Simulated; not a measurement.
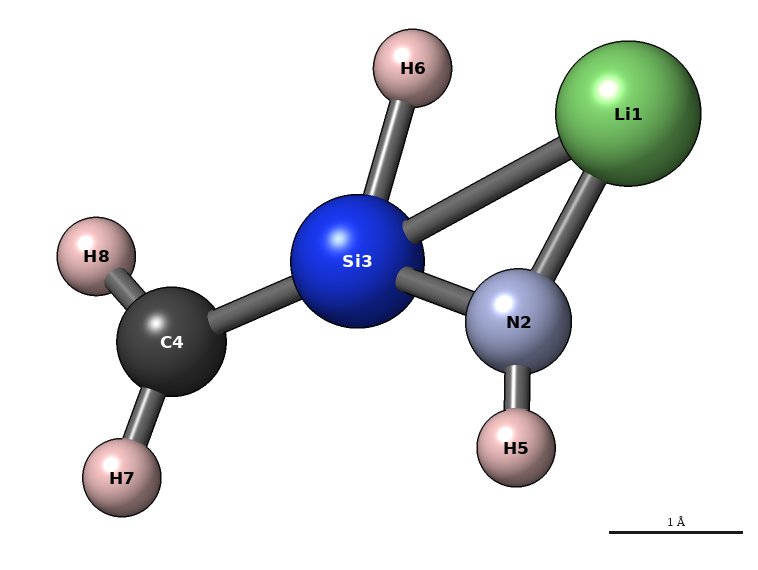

Numbered structure. The computed structure is the end point of a PBE-D4/def2-SVP optimisation. No frequency run is at hand to confirm it as a minimum.

List the bonds and their lengths.

| bond | length (Å) |
| --- | --- |
| Li1–N2 | 1.775 |
| Li1–Si3 | 2.556 |
| N2–Si3 | 1.695 |
| N2–H5 | 1.025 |
| Si3–C4 | 1.721 |
| Si3–H6 | 1.542 |
| C4–H7 | 1.100 |
| C4–H8 | 1.101 |

Timing: the run behind this (8 atoms in its input) took 14 s (wall time) on 2 threads of Arm Neoverse V1. The host was shared, and the program was a development build.
